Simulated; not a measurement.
# Screened interactions in K2WBr6 (started from the K2PtCl6 type) (Fm-3m), part 2 of 2

Wanted: the parameters of a Hubbard-Kanamori model for K2WBr6 (started from the K2PtCl6 type) (Fm-3m).

Non-magnetic PBE, then constrained RPA, plane waves, PAW.

So far. Step 3 (Constrained RPA: W t2g, bands v1 to c2, 2×2×2 mesh …): On the W t2g shell, screening brings the on-site interaction from 9.9 eV down to U = 3.04 eV.

The structure was built from a prototype and need not be the compound's stable phase.

## 4. Constrained RPA: W t2g + anion p, bands v19 to c2, 2×2×2 mesh, medium accuracy

Level of this step: constrained RPA on PBE, plane waves, PAW.

The input, input.yaml:

```yaml
crystal:
  lattice:
    - [0.0, 5.27123186, 5.27123186]
    - [5.27123186, 0.0, 5.27123186]
    - [5.27123186, 5.27123186, 0.0]
  atoms:
    - { symbol: K, position: [0.25, 0.25, 0.25] }
    - { symbol: K, position: [0.75, 0.75, 0.75] }
    - { symbol: W, position: [0.0, 0.0, 0.0] }
    - { symbol: Br, position: [0.2408207978, 0.2408207978, 0.7591792022] }
    - { symbol: Br, position: [0.7591792022, 0.7591792022, 0.2408207978] }
    - { symbol: Br, position: [0.2408207978, 0.7591792022, 0.2408207978] }
    - { symbol: Br, position: [0.7591792022, 0.2408207978, 0.7591792022] }
    - { symbol: Br, position: [0.7591792022, 0.2408207978, 0.2408207978] }
    - { symbol: Br, position: [0.2408207978, 0.7591792022, 0.7591792022] }
kpoints:
  mp_grid: { grid: [4, 4, 4] }
hamiltonian:
  xc: pbe
scf:
  occupations: { method: gaussian, width: 0.08 }
  n_extra_bands: 19
  max_iter: 150
  lower_state_search: "off"
output:
  crpa:
    kmesh: [2, 2, 2]
    target_bands: [v19, c2]
    projections:
      - { species: W, l: d, shell: 5, orbitals: [dxz, dyz, dxy] }
      - { species: Br, l: p, shell: 4 }
  local_orbitals:
    kmesh: [4, 4, 4]
    orbitals:
      - { species: W, l: d, shell: 5, orbitals: [dxz, dyz, dxy] }
      - { species: Br, l: p, shell: 4 }
    window: { bands: [v19, c2] }
    seedname: lo
```

On the command line:

```
$ dft run input.yaml --threads 4 --pin off --max-ram 14745MiB --backend cpu --events-out ev --progress --plain --runs-dir out
```

Numbers of over 12 decimals in the logs are rounded to 6 here.

Log:

```text
[...]
Crystal: 9 atoms, lattice volume = 292.932 Å³
Basis set: ecut = 420 eV, 5769 PW (Γ)
Bands: 56, of which v1, the nominal top of the filled ones, is band 37 counted from 1 (36 counted from 0)
Symmetry: 48 space group operations
[...]
k-points: 8 of 64
[...]
SCF iter   1: F=—  HF=-30168.483896 eV  |F-HF|=—  |Δ(HF+E_count)|=         —  Δρ=4.93e-4  dr2=4.05e-4  ethr=1.77e-3  ⟨swp⟩=7.5  Hψ=2267  notcnv=0  defer=63
[...]
SCF iter   8: F=-30168.488218 eV  HF=-30168.488218 eV  |F-HF|=1.91e-9  |Δ(HF+E_count)|=   1.14e-8  Δρ=9.17e-7  dr2=3.32e-9  ethr=1.35e-10  ⟨swp⟩=13.9  Hψ=2151  notcnv=0
SCF 1 converged in 8 iterations: F = -30168.488218 eV  dr2 = 3.32e-9
[...]
cRPA screening: q 1/8
cRPA screening: q 2/8
cRPA screening: q 5/8 (q-point 4)
cRPA screening: q 8/8
SCF converged after 8 iterations
Free energy (F): -30168.488218 eV
[...]
Internal energy: -30168.452209 eV  (E = F + TS)
E sigma→0 (E₀):  -30168.470213 eV
Entropy (-TS):   -0.036009 eV (-4.001 meV/atom)
Fermi energy:    4.672575 eV
[...]
--- Band table (eV; the first three rows and the last of 8) ---
  k-point 0: bands = [... 33 lower, 2.7291, 2.7291, 2.7291, 4.4818, 4.4818, 4.4818, 7.1005, 7.8102, ... 15 higher]
  k-point 1: bands = [... 33 lower, 2.5119, 2.5119, 2.6028, 4.5634, 4.6364, 4.6364, 7.5833, 7.5833, ... 15 higher]
  k-point 2: bands = [... 33 lower, 2.3367, 2.3367, 2.4099, 4.6066, 4.7583, 4.7583, 7.4268, 7.4268, ... 15 higher]
  k-point 7: bands = [... 33 lower, 1.9805, 2.3709, 2.3709, 4.7569, 4.7569, 5.0395, 6.8832, 7.5135, ... 15 higher]
[...]
χ-basis size per q: N_G = 1034..1067
[...]
Each shell's averages of U are screened by what lies outside the whole window alone: parameters of one model of all the shells.
    Site 2, 5D, 3 of 5 d orbitals (Wannier functions 1, 2, 3; wannier90's mr 2, 3, 5):
      screened: U = 4.4943 eV, U' = 3.6939 eV, J = 0.3786 eV
      screened, to within: U = 5.7e-3 eV, U' = 5.7e-3 eV, J = 5.6e-4 eV
      bare: V = 12.6455 eV, V' = 11.5810 eV, J = 0.5172 eV
    Site 3, 4P, 3 of 3 p orbitals (Wannier functions 4, 5, 6; wannier90's mr 1, 2, 3):
      screened: U = 5.2881 eV, U' = 4.3314 eV, J = 0.4270 eV
      screened, to within: U = 7.1e-3 eV, U' = 7.1e-3 eV, J = 6.3e-4 eV
      bare: V = 12.0324 eV, V' = 10.5727 eV, J = 0.6465 eV
    Site 4, 4P, 3 of 3 p orbitals (Wannier functions 7, 8, 9; wannier90's mr 1, 2, 3):
      screened: U = 5.2881 eV, U' = 4.3314 eV, J = 0.4270 eV
      screened, to within: U = 7.1e-3 eV, U' = 7.1e-3 eV, J = 6.3e-4 eV
      bare: V = 12.0324 eV, V' = 10.5727 eV, J = 0.6465 eV
    Site 5, 4P, 3 of 3 p orbitals (Wannier functions 10, 11, 12; wannier90's mr 1, 2, 3):
      screened: U = 5.2881 eV, U' = 4.3314 eV, J = 0.4270 eV
      screened, to within: U = 7.1e-3 eV, U' = 7.1e-3 eV, J = 6.3e-4 eV
      bare: V = 12.0324 eV, V' = 10.5727 eV, J = 0.6465 eV
    Site 6, 4P, 3 of 3 p orbitals (Wannier functions 13, 14, 15; wannier90's mr 1, 2, 3):
      screened: U = 5.2881 eV, U' = 4.3314 eV, J = 0.4270 eV
      screened, to within: U = 7.1e-3 eV, U' = 7.1e-3 eV, J = 6.3e-4 eV
      bare: V = 12.0324 eV, V' = 10.5727 eV, J = 0.6465 eV
    Site 7, 4P, 3 of 3 p orbitals (Wannier functions 16, 17, 18; wannier90's mr 1, 2, 3):
      screened: U = 5.2881 eV, U' = 4.3314 eV, J = 0.4270 eV
      screened, to within: U = 7.1e-3 eV, U' = 7.1e-3 eV, J = 6.3e-4 eV
      bare: V = 12.0324 eV, V' = 10.5727 eV, J = 0.6465 eV
    Site 8, 4P, 3 of 3 p orbitals (Wannier functions 19, 20, 21; wannier90's mr 1, 2, 3):
      screened: U = 5.2881 eV, U' = 4.3314 eV, J = 0.4270 eV
      screened, to within: U = 7.1e-3 eV, U' = 7.1e-3 eV, J = 6.3e-4 eV
      bare: V = 12.0324 eV, V' = 10.5727 eV, J = 0.6465 eV
[...]
```

Wall time 2.8 min (4 threads of Arm Neoverse V1, shared host); peak memory 1.8 GiB.

This step gave:

```yaml
u: 4.494 eV
u_prime_inter_orbital: 3.694 eV
j: 0.3786 eV
bare_v: 12.65 eV
bare_j: 0.5172 eV
stated_bound_on_u: 0.005620 eV
u_over_bare_v: 0.3554
electrons_in_the_window: 38
head_of_the_constrained_inverse_dielectric_matrix: 0.3487
least_eigenvalue_of_the_projection_s_overlap: 0.5972
target_functions: 21
bands_in_the_sums: 78
r_m_s_miss_of_the_model_bands: 2.19e-4 eV
width_of_the_target_bands: 6.647 eV
weight_of_the_projected_orbitals_in_the_window: 0.9641
```

On the W t2g shell, screening brings the on-site interaction from 12.6 eV down to U = 4.49 eV.

Kanamori averages over each shell's functions. Crpa shells, by row:

| site | element | shell | orbitals | U (eV) | U' (eV) | J (eV) | bare V (eV) | bare V' (eV) | bare J (eV) | bound on U (eV) |
| --- | --- | --- | --- | --- | --- | --- | --- | --- | --- | --- |
| 3 | W | 5D | 3 | 4.494 | 3.694 | 0.3786 | 12.65 | 11.58 | 0.5172 | 0.00562 |
| 4 | Br | 4P | 3 | 5.288 | 4.331 | 0.427 | 12.03 | 10.57 | 0.6465 | 0.007025 |
| 5 | Br | 4P | 3 | 5.288 | 4.331 | 0.427 | 12.03 | 10.57 | 0.6465 | 0.007025 |
| 6 | Br | 4P | 3 | 5.288 | 4.331 | 0.427 | 12.03 | 10.57 | 0.6465 | 0.007025 |
| 7 | Br | 4P | 3 | 5.288 | 4.331 | 0.427 | 12.03 | 10.57 | 0.6465 | 0.007025 |
| 8 | Br | 4P | 3 | 5.288 | 4.331 | 0.427 | 12.03 | 10.57 | 0.6465 | 0.007025 |
| 9 | Br | 4P | 3 | 5.288 | 4.331 | 0.427 | 12.03 | 10.57 | 0.6465 | 0.007025 |

Projected local orbitals of the target window. Electronic bands along the path, in eV, zero at the Fermi level; # counts the bands kept:

```
    point    #16    #17    #18    #19    #20    #21
        Γ  -1.94  -1.94  -1.94  -0.19  -0.19  -0.19
        X  -2.48  -2.48  -1.96  -0.22   0.37   0.37
        U  -2.57  -2.44  -2.13  -0.08   0.27   0.30
jump to K  -2.57  -2.44  -2.13  -0.08   0.27   0.30
        Γ  -1.94  -1.94  -1.94  -0.19  -0.19  -0.19
        L  -2.34  -2.34  -2.26  -0.07   0.09   0.09
        W  -2.69  -2.30  -2.30   0.08   0.08   0.37
        X  -2.48  -2.48  -1.96  -0.22   0.37   0.37
```

The same for Kohn-Sham, solved directly:

```csv
point,#16,#17,#18,#19,#20,#21
Γ,-1.94,-1.94,-1.94,-0.19,-0.19,-0.19
X,-2.48,-2.48,-1.96,-0.22,0.37,0.37
U,-2.57,-2.44,-2.13,-0.08,0.27,0.30
K,-2.57,-2.44,-2.13,-0.08,0.27,0.30
Γ,-1.94,-1.94,-1.94,-0.19,-0.19,-0.19
L,-2.34,-2.34,-2.26,-0.07,0.09,0.09
W,-2.69,-2.30,-2.30,0.08,0.08,0.37
X,-2.48,-2.48,-1.96,-0.22,0.37,0.37
```

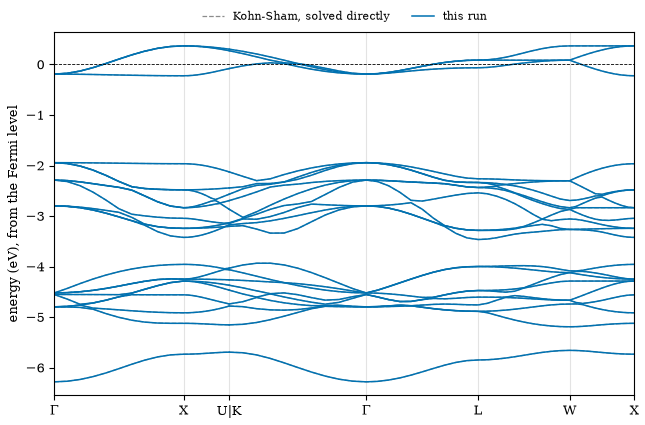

Electronic bands along the path; dashed: Kohn-Sham, solved directly.

Onsite levels, by row:

| orbital | level less Fermi level (eV) |
| --- | --- |
| W3 dxz | -1.076 |
| W3 dyz | -1.076 |
| W3 dxy | -1.076 |
| Br4 pz | -4.363 |
| Br4 px | -3.06 |
| Br4 py | -3.06 |
| Br5 pz | -4.363 |
| Br5 px | -3.06 |
| Br5 py | -3.06 |
| Br6 pz | -3.06 |
| Br6 px | -3.06 |
| Br6 py | -4.363 |
| Br7 pz | -3.06 |
| Br7 px | -3.06 |
| Br7 py | -4.363 |
| Br8 pz | -3.06 |
| Br8 px | -4.363 |
| Br8 py | -3.06 |
| Br9 pz | -3.06 |
| Br9 px | -4.363 |
| Br9 py | -3.06 |

Largest distinct elements between sites. Hoppings, by row:

| from | to | cell | distance (Å) | t (eV) |
| --- | --- | --- | --- | --- |
| Br4 py | W3 dyz | 0 0 1 | 2.539 | -0.9914 |
| Br5 pz | Br4 pz | 1 1 -1 | 5.078 | 0.7682 |
| Br5 py | Br7 pz | 0 1 -1 | 3.59 | -0.2581 |
| Br7 py | Br4 py | 1 0 0 | 3.59 | 0.2482 |
| Br9 py | Br6 px | 0 0 0 | 3.864 | 0.2257 |
| Br4 pz | Br9 px | 0 -1 0 | 3.59 | 0.1633 |
| Br6 py | Br9 px | 0 0 0 | 3.864 | 0.1495 |
| Br9 pz | Br8 pz | -1 1 1 | 5.078 | -0.1433 |
| Br4 pz | Br9 pz | 0 0 0 | 3.864 | 0.1346 |
| Br8 pz | Br6 pz | 1 -1 0 | 3.59 | -0.0958 |
| Br4 px | Br6 px | 0 0 0 | 3.864 | -0.0579 |
| Br8 py | Br9 py | 1 -1 0 | 5.275 | 0.0401 |

## 5. The windows together

Times are wall times on 4 threads of Arm Neoverse V1, shared host, good to a factor of about two.

| target | bands | functions | width (eV) | bare V (eV) | U (eV) | U′ (eV) | J (eV) | U/V | time |
| --- | --- | --- | --- | --- | --- | --- | --- | --- | --- |
| W t2g | v1–c2 | 3 | 0.59 | 9.94 | 3.04 | 2.48 | 0.24 | 0.31 | 31 s |
| W t2g + anion p | v19–c2 | 21 | 6.65 | 12.65 | 4.49 | 3.69 | 0.38 | 0.36 | 2.8 min |

## 6. What came out

| Item | Value |
| --- | --- |
| W t2g | U 3.04 eV, U′ 2.48 eV, J 0.24 eV, bare V 9.9 eV |
| W t2g + anion p | U 4.49 eV, U′ 3.69 eV, J 0.38 eV, bare V 12.6 eV |
| method | constrained RPA on non-magnetic PBE, 2×2×2 mesh, static; search for lower states off |

What this shows: For W t2g, screening cuts the on-site interaction from 9.94 eV to 3.04 eV. U − 2J differs from U′ by +0.08 eV, so the Kanamori relation holds well. U is 5.1 times the width of the target bands. With the window W t2g + anion p U becomes 4.49 eV and the bare V 12.65 eV, so U/V goes from 0.31 to 0.36. The parent state is non-magnetic and the interaction static (zero frequency); U depends on the window and the orbitals, so it belongs to this model alone. The bands cross the Fermi level under this constraint, which need not be the crystal's state: magnetic order, correlation or a lattice distortion may open a gap. Spin-orbit coupling, which is strong for atoms this heavy, is left out. A window that holds the anion p bands defines a model with explicit ligands; its U belongs to that model and is not the U of DFT+U. Coarse meshes can leave U off its limit, most where the target bands are metallic.

[Paths, hosts, dates, memory and timing lines, banners, echoed tables and standing remarks are left out of the program output.]

[Logs are printed without paths, hosts, clocks, repeated set-up lines and the standing remarks that a program may print on its own settings, such as how far it seeks lower states.]

[Runs of the session that timed out or met a known fault of the program may be left out.]

[Hosts, paths, dates, database ids (printed as entryN), source tags and the programs' standing remarks are cut or masked in the printed files.]
